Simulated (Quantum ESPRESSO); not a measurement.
# ordered Ga(1-x)Al(x)N in the cubic cell: a series in the share x of Al, part 3 of 7

Aim: how the results for ordered Ga(1-x)Al(x)N in the cubic cell change with the share x of Al.

Quantum ESPRESSO 7.5; plane-wave DFT, PBE, GBRV ultrasoft pseudopotentials.

So far. Step 2 (Variable-cell relaxation, 0):  The last row is no step: it is a fresh SCF in the final cell with a new plane-wave basis, +0 meV from the row before.

### Step 4. Complex band structure, 0

Level of this step: complex band structure by pwcond; plane-wave DFT, PBE, GBRV ultrasoft pseudopotentials (Quantum ESPRESSO).

pwcond with ikind = 0 solves for the decaying states at each energy.

m0.cbs.in

```
&inputcond
  outdir = './out'
  prefixl = 'm0.scf'
  band_file = 'm0.cbs'
  ikind = 0
  ewind = 4.0
  epsproj = 1e-05
  nz1 = 7
  energy0 = 5.6
  denergy = -0.2
/
3
  0.00000000 0.00000000 1.00000000
  0.50000000 0.00000000 1.00000000
  0.50000000 0.50000000 1.00000000
34
```

Run with:

```console
$ OMP_NUM_THREADS=1 mpirun -n 4 pwcond.x -in m0.cbs.in > m0.cbs.out
```

Output:

```text
[banner, memory and clock lines left out]
Program PWCOND v.7.5 starts

          URL

     ./out/m0.scf.save/

     IMPORTANT: XC functional enforced from input :
     Exchange-correlation= PBE
                           (   1   4   3   4   0   0   0)
     Any further DFT definition will be discarded
     Please, verify this is what you really want

     Check: negative core charge=   -0.000002
     Reading collected, re-writing distributed wavefunctions

===== INPUT FILE containing the left lead =====

     GEOMETRY:

     lattice parameter (alat)  =       8.5958  a.u.
     the volume                =     635.1272 (a.u.)^3
     the cross section         =      73.8880 (a.u.)^2
     l of the unit cell        =       1.0000 (alat)
     number of atoms/cell      =            8
     number of atomic types    =            2

     crystal axes: (cart. coord. in units of alat)
               a(1) = (  1.0000  0.0000  0.0000 )
               a(2) = (  0.0000  1.0000  0.0000 )
               a(3) = (  0.0000  0.0000  1.0000 )

   Cartesian axes

     site n.     atom                  positions (alat units)
          1        Ga     tau(  1)=(  0.0000  0.0000  1.0000  )
          2        Ga     tau(  2)=(  0.5000  0.5000  1.0000  )
          3        Ga     tau(  3)=(  0.5000  0.0000  0.5000  )
          4        Ga     tau(  4)=(  0.0000  0.5000  0.5000  )
          5        N      tau(  5)=(  0.2500  0.2500  0.2500  )
          6        N      tau(  6)=(  0.7500  0.7500  0.2500  )
          7        N      tau(  7)=(  0.7500  0.2500  0.7500  )
          8        N      tau(  8)=(  0.2500  0.7500  0.7500  )

     nr1s                      =           36
     nr2s                      =           36
     nr3s                      =           36
     nr1sx                     =           36
     nr2sx                     =           36
     nr3sx                     =           36
     nr1                       =           40
     nr2                       =           40
     nr3                       =           40
     nr1x                      =           40
     nr2x                      =           40
     nr3x                      =           40

 _______________________________
  Radii of nonlocal spheres:

     type       ibeta     ang. mom.          radius (alat units)
       Ga         1         0                    0.2119
       Ga         2         0                    0.2119
       Ga         3         1                    0.2119
       Ga         4         1                    0.2119
       Ga         5         2                    0.2119
       Ga         6         2                    0.2119
       N          1         0                    0.1406
       N          2         0                    0.1406
       N          3         1                    0.1406
       N          4         1                    0.1406
----- General information -----

----- Complex band structure calculation -----

     nrx                       =           36
     nry                       =           36
     nz1                       =            7

     energy0               =         5.6E+00
     denergy               =        -2.0E-01
     nenergy               =         34
     ecut2d                =         4.0E+01
     ewind                 =         4.0E+00
     epsproj               =         1.0E-05

     number of k_|| points=    3
                       cryst. coord.
        k(    1) = (   0.0000000   0.0000000), wk =   0.3333333
        k(    2) = (   0.5000000   0.0000000), wk =   0.3333333
        k(    3) = (   0.5000000   0.5000000), wk =   0.3333333
----- Information about left lead -----

     nocros                   =           36
     noins                    =           68
     norb                     =          140
     norbf                    =          140
     nrz                      =           36

      iorb      type   ibeta   ang. mom.   m       position (alat)
        1        1       1        0        1   taunew(   1)=(  0.0000  0.0000  0.0000)
        2        1       2        0        1   taunew(   2)=(  0.0000  0.0000  0.0000)
        3        1       3        1        1   taunew(   3)=(  0.0000  0.0000  0.0000)
        4        1       3        1        2   taunew(   4)=(  0.0000  0.0000  0.0000)
        5        1       3        1        3   taunew(   5)=(  0.0000  0.0000  0.0000)
        6        1       4        1        1   taunew(   6)=(  0.0000  0.0000  0.0000)
        7        1       4        1        2   taunew(   7)=(  0.0000  0.0000  0.0000)
        8        1       4        1        3   taunew(   8)=(  0.0000  0.0000  0.0000)
        9        1       5        2        1   taunew(   9)=(  0.0000  0.0000  0.0000)
       10        1       5        2        2   taunew(  10)=(  0.0000  0.0000  0.0000)
       11        1       5        2        3   taunew(  11)=(  0.0000  0.0000  0.0000)
       12        1       5        2        4   taunew(  12)=(  0.0000  0.0000  0.0000)
       13        1       5        2        5   taunew(  13)=(  0.0000  0.0000  0.0000)
       14        1       6        2        1   taunew(  14)=(  0.0000  0.0000  0.0000)
       15        1       6        2        2   taunew(  15)=(  0.0000  0.0000  0.0000)
       16        1       6        2        3   taunew(  16)=(  0.0000  0.0000  0.0000)
       17        1       6        2        4   taunew(  17)=(  0.0000  0.0000  0.0000)
       18        1       6        2        5   taunew(  18)=(  0.0000  0.0000  0.0000)
       19        1       1        0        1   taunew(  19)=(  0.5000  0.5000  0.0000)
       20        1       2        0        1   taunew(  20)=(  0.5000  0.5000  0.0000)
       21        1       3        1        1   taunew(  21)=(  0.5000  0.5000  0.0000)
       22        1       3        1        2   taunew(  22)=(  0.5000  0.5000  0.0000)
       23        1       3        1        3   taunew(  23)=(  0.5000  0.5000  0.0000)
       24        1       4        1        1   taunew(  24)=(  0.5000  0.5000  0.0000)
       25        1       4        1        2   taunew(  25)=(  0.5000  0.5000  0.0000)
       26        1       4        1        3   taunew(  26)=(  0.5000  0.5000  0.0000)
       27        1       5        2        1   taunew(  27)=(  0.5000  0.5000  0.0000)
       28        1       5        2        2   taunew(  28)=(  0.5000  0.5000  0.0000)
       29        1       5        2        3   taunew(  29)=(  0.5000  0.5000  0.0000)
       30        1       5        2        4   taunew(  30)=(  0.5000  0.5000  0.0000)
       31        1       5        2        5   taunew(  31)=(  0.5000  0.5000  0.0000)
       32        1       6        2        1   taunew(  32)=(  0.5000  0.5000  0.0000)
[...]
70        1       6        2        5   taunew(  70)=(  0.5000  0.0000  0.5000)
       71        1       1        0        1   taunew(  71)=(  0.0000  0.5000  0.5000)
       72        1       2        0        1   taunew(  72)=(  0.0000  0.5000  0.5000)
       73        1       3        1        1   taunew(  73)=(  0.0000  0.5000  0.5000)
       74        1       3        1        2   taunew(  74)=(  0.0000  0.5000  0.5000)
       75        1       3        1        3   taunew(  75)=(  0.0000  0.5000  0.5000)
       76        1       4        1        1   taunew(  76)=(  0.0000  0.5000  0.5000)
       77        1       4        1        2   taunew(  77)=(  0.0000  0.5000  0.5000)
       78        1       4        1        3   taunew(  78)=(  0.0000  0.5000  0.5000)
       79        1       5        2        1   taunew(  79)=(  0.0000  0.5000  0.5000)
       80        1       5        2        2   taunew(  80)=(  0.0000  0.5000  0.5000)
       81        1       5        2        3   taunew(  81)=(  0.0000  0.5000  0.5000)
       82        1       5        2        4   taunew(  82)=(  0.0000  0.5000  0.5000)
       83        1       5        2        5   taunew(  83)=(  0.0000  0.5000  0.5000)
       84        1       6        2        1   taunew(  84)=(  0.0000  0.5000  0.5000)
       85        1       6        2        2   taunew(  85)=(  0.0000  0.5000  0.5000)
       86        1       6        2        3   taunew(  86)=(  0.0000  0.5000  0.5000)
       87        1       6        2        4   taunew(  87)=(  0.0000  0.5000  0.5000)
       88        1       6        2        5   taunew(  88)=(  0.0000  0.5000  0.5000)
       89        2       1        0        1   taunew(  89)=(  0.7500  0.2500  0.7500)
       90        2       2        0        1   taunew(  90)=(  0.7500  0.2500  0.7500)
       91        2       3        1        1   taunew(  91)=(  0.7500  0.2500  0.7500)
       92        2       3        1        2   taunew(  92)=(  0.7500  0.2500  0.7500)
       93        2       3        1        3   taunew(  93)=(  0.7500  0.2500  0.7500)
       94        2       4        1        1   taunew(  94)=(  0.7500  0.2500  0.7500)
       95        2       4        1        2   taunew(  95)=(  0.7500  0.2500  0.7500)
       96        2       4        1        3   taunew(  96)=(  0.7500  0.2500  0.7500)
       97        2       1        0        1   taunew(  97)=(  0.2500  0.7500  0.7500)
       98        2       2        0        1   taunew(  98)=(  0.2500  0.7500  0.7500)
       99        2       3        1        1   taunew(  99)=(  0.2500  0.7500  0.7500)
      100        2       3        1        2   taunew( 100)=(  0.2500  0.7500  0.7500)
      101        2       3        1        3   taunew( 101)=(  0.2500  0.7500  0.7500)
      102        2       4        1        1   taunew( 102)=(  0.2500  0.7500  0.7500)
      103        2       4        1        2   taunew( 103)=(  0.2500  0.7500  0.7500)
      104        2       4        1        3   taunew( 104)=(  0.2500  0.7500  0.7500)
      105        1       1        0        1   taunew( 105)=(  0.0000  0.0000  1.0000)
      106        1       2        0        1   taunew( 106)=(  0.0000  0.0000  1.0000)
      107        1       3        1        1   taunew( 107)=(  0.0000  0.0000  1.0000)
      108        1       3        1        2   taunew( 108)=(  0.0000  0.0000  1.0000)
      109        1       3        1        3   taunew( 109)=(  0.0000  0.0000  1.0000)
      110        1       4        1        1   taunew( 110)=(  0.0000  0.0000  1.0000)
      111        1       4        1        2   taunew( 111)=(  0.0000  0.0000  1.0000)
      112        1       4        1        3   taunew( 112)=(  0.0000  0.0000  1.0000)
      113        1       5        2        1   taunew( 113)=(  0.0000  0.0000  1.0000)
      114        1       5        2        2   taunew( 114)=(  0.0000  0.0000  1.0000)
      115        1       5        2        3   taunew( 115)=(  0.0000  0.0000  1.0000)
      116        1       5        2        4   taunew( 116)=(  0.0000  0.0000  1.0000)
      117        1       5        2        5   taunew( 117)=(  0.0000  0.0000  1.0000)
      118        1       6        2        1   taunew( 118)=(  0.0000  0.0000  1.0000)
      119        1       6        2        2   taunew( 119)=(  0.0000  0.0000  1.0000)
      120        1       6        2        3   taunew( 120)=(  0.0000  0.0000  1.0000)
      121        1       6        2        4   taunew( 121)=(  0.0000  0.0000  1.0000)
      122        1       6        2        5   taunew( 122)=(  0.0000  0.0000  1.0000)
      123        1       1        0        1   taunew( 123)=(  0.5000  0.5000  1.0000)
      124        1       2        0        1   taunew( 124)=(  0.5000  0.5000  1.0000)
      125        1       3        1        1   taunew( 125)=(  0.5000  0.5000  1.0000)
      126        1       3        1        2   taunew( 126)=(  0.5000  0.5000  1.0000)
      127        1       3        1        3   taunew( 127)=(  0.5000  0.5000  1.0000)
      128        1       4        1        1   taunew( 128)=(  0.5000  0.5000  1.0000)
      129        1       4        1        2   taunew( 129)=(  0.5000  0.5000  1.0000)
      130        1       4        1        3   taunew( 130)=(  0.5000  0.5000  1.0000)
      131        1       5        2        1   taunew( 131)=(  0.5000  0.5000  1.0000)
      132        1       5        2        2   taunew( 132)=(  0.5000  0.5000  1.0000)
      133        1       5        2        3   taunew( 133)=(  0.5000  0.5000  1.0000)
      134        1       5        2        4   taunew( 134)=(  0.5000  0.5000  1.0000)
      135        1       5        2        5   taunew( 135)=(  0.5000  0.5000  1.0000)
      136        1       6        2        1   taunew( 136)=(  0.5000  0.5000  1.0000)
      137        1       6        2        2   taunew( 137)=(  0.5000  0.5000  1.0000)
      138        1       6        2        3   taunew( 138)=(  0.5000  0.5000  1.0000)
      139        1       6        2        4   taunew( 139)=(  0.5000  0.5000  1.0000)
      140        1       6        2        5   taunew( 140)=(  0.5000  0.5000  1.0000)
 ngper, shell number =          241          35
 ngper, n2d =          241         214
---  E-Ef =    5.6000000  k =    0.0000000   0.0000000
---  ie =          1  ik =          1
 Nchannels of the left tip =            2
 Right moving states:
   k1(2pi/a)   k2(2pi/a)   E-Ef (eV)
   0.3757545  -0.0000000   5.6000000
   0.3757545  -0.0000000   5.6000000
 Left moving states:
   k1(2pi/a)   k2(2pi/a)   E-Ef (eV)
  -0.3758124  -0.0000000   5.6000000
  -0.3758124  -0.0000000   5.6000000

---  E-Ef =    5.4000000  k =    0.0000000   0.0000000
---  ie =          2  ik =          1
 Nchannels of the left tip =            2
 Right moving states:
   k1(2pi/a)   k2(2pi/a)   E-Ef (eV)
   0.3506792  -0.0000000   5.4000000
   0.3506792  -0.0000000   5.4000000
 Left moving states:
   k1(2pi/a)   k2(2pi/a)   E-Ef (eV)
  -0.3507280  -0.0000000   5.4000000
  -0.3507280  -0.0000000   5.4000000
[... further energies and points left out ...]
---  E-Ef =   -0.8000000  k =    0.5000000   0.5000000
---  ie =         33  ik =          3
 Nchannels of the left tip =            0
 Right moving states:
   k1(2pi/a)   k2(2pi/a)   E-Ef (eV)
 Left moving states:
   k1(2pi/a)   k2(2pi/a)   E-Ef (eV)

---  E-Ef =   -1.0000000  k =    0.5000000   0.5000000
---  ie =         34  ik =          3
 Nchannels of the left tip =            4
 Right moving states:
   k1(2pi/a)   k2(2pi/a)   E-Ef (eV)
   0.4425376   0.0000000  -1.0000000
   0.4427968   0.0000000  -1.0000000
   0.4429425   0.0000000  -1.0000000
   0.4431333  -0.0000000  -1.0000000
 Left moving states:
   k1(2pi/a)   k2(2pi/a)   E-Ef (eV)
  -0.4425361   0.0000000  -1.0000000
  -0.4427954   0.0000000  -1.0000000
  -0.4429452  -0.0000000  -1.0000000
  -0.4431313   0.0000000  -1.0000000

Note: The following floating-point exceptions are signalling: IEEE_UNDERFLOW_FLAG
Note: The following floating-point exceptions are signalling: IEEE_UNDERFLOW_FLAG
Note: The following floating-point exceptions are signalling: IEEE_UNDERFLOW_FLAG
Note: The following floating-point exceptions are signalling: IEEE_UNDERFLOW_FLAG
```

The job ended after 5.7 min (4 MPI ranks of Arm Neoverse V1, shared host; peak memory 0.4 GiB; 23 min of CPU time).

K across = (0, 0) in the cell's reciprocal vectors; values within 0.0025 1/Å of each other count once, columns are sorted by size at each energy, a dash where no further value was kept. Table of Im kz of the slowest decaying states by energy, zero at the highest filled level of the SCF mesh:

```tsv
energy (eV)	decay 1 (Å⁻¹)	decay 2 (Å⁻¹)	decay 3 (Å⁻¹)
-1.00	0.381	0.457	0.897
-0.60	0.394	0.487	0.849
-0.20	0.398	0.508	0.802
0.00	0.013	0.016	0.398
0.20	0.083	0.212	0.396
0.60	0.119	0.354	0.388
1.00	0.117	0.374	0.44
1.40	0.074	0.353	0.503
1.80	0.325	0.534	0.538
2.20	0.289	0.464	0.532
2.40	0.267	0.424	0.528
2.80	0.209	0.328	0.518
3.20	0.113	0.176	0.504
3.60	0.487	0.669	1.02
4.00	0.465	0.681	0.954
4.40	0.439	0.689	0.88
4.80	0.152	0.406	0.694
5.20	0.214	0.366	0.695
5.60	0.245	0.314	0.607
```

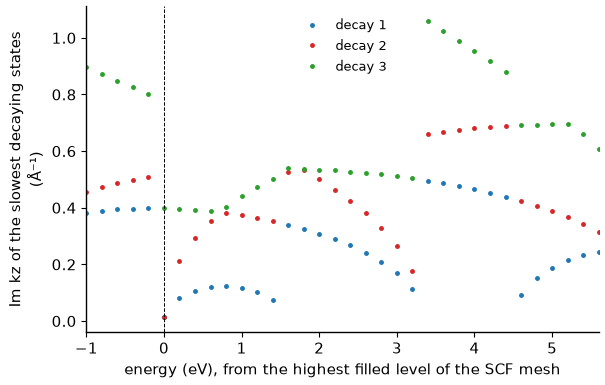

Im kz of the slowest decaying states against energy.

K across = (1/2, 0) in the cell's reciprocal vectors; values within 0.0025 1/Å of each other count once, columns are sorted by size at each energy, a dash where no further value was kept. The Im kz of the slowest decaying states by energy, zero at the highest filled level of the SCF mesh:

```tsv
energy (eV)	decay 1 (Å⁻¹)	decay 2 (Å⁻¹)	decay 3 (Å⁻¹)
-1.000	0.255	1.02	1.64
-0.600	0.239	0.337	0.961
0.000	0.401	0.41	0.875
0.400	0.441	0.466	0.824
1.000	0.469	0.531	0.76
1.400	0.477	0.559	0.724
2.000	0.474	0.585	0.68
2.400	0.459	0.595	0.655
3.000	0.417	0.601	0.624
3.400	0.372	0.599	0.605
4.000	0.263	0.576	0.591
4.400	0.109	0.554	0.583
5.000	0.516	0.566	0.683
5.400	0.484	0.554	1.46
```

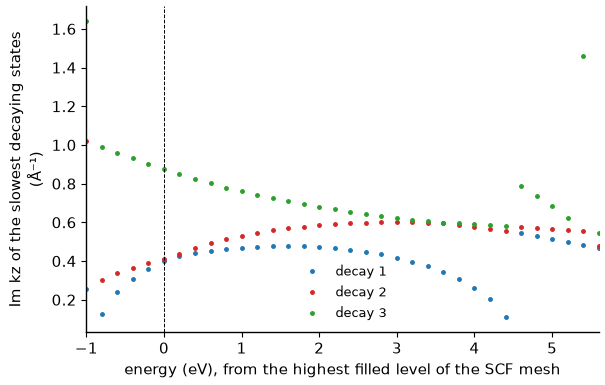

Im kz of the slowest decaying states against energy.

K across = (1/2, 1/2) in the cell's reciprocal vectors; values within 0.0025 1/Å of each other count once, columns are sorted by size at each energy, a dash where no further value was kept. The Im kz of the slowest decaying states by energy, zero at the highest filled level of the SCF mesh:

```tsv
energy (eV)	decay 1 (Å⁻¹)	decay 2 (Å⁻¹)	decay 3 (Å⁻¹)
-1.00	0.13	0.168	0.174
-0.40	0.218	0.771	-
0.00	0.276	0.864	-
0.60	0.33	0.932	1.29
1.00	0.352	0.955	1.24
1.60	0.368	0.973	1.16
2.00	0.369	0.976	-
2.60	0.355	0.973	1.04
3.00	0.334	0.966	0.986
3.60	0.279	0.909	0.95
4.00	0.215	0.857	0.935
4.60	0.776	0.909	2.14
5.00	0.719	0.888	2.13
5.60	0.625	0.852	2.12
```

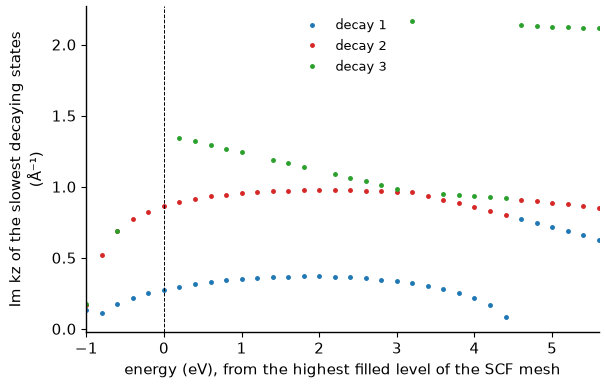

Im kz of the slowest decaying states against energy.

(Part 3 of 7 ends here.)

[Logs are printed without paths, hosts, clocks, repeated set-up lines and the standing remarks that a program may print on its own settings, such as how far it seeks lower states.]

[Hosts, paths, dates, database ids (printed as entryN), source tags and the programs' standing remarks are cut or masked in the printed files.]

[Maps of the electrostatic potential energy from the unnamed code leave out the sawtooth potential of an applied field or a dipole correction, so their vacuum need not be flat; planar profiles and work functions include it.]
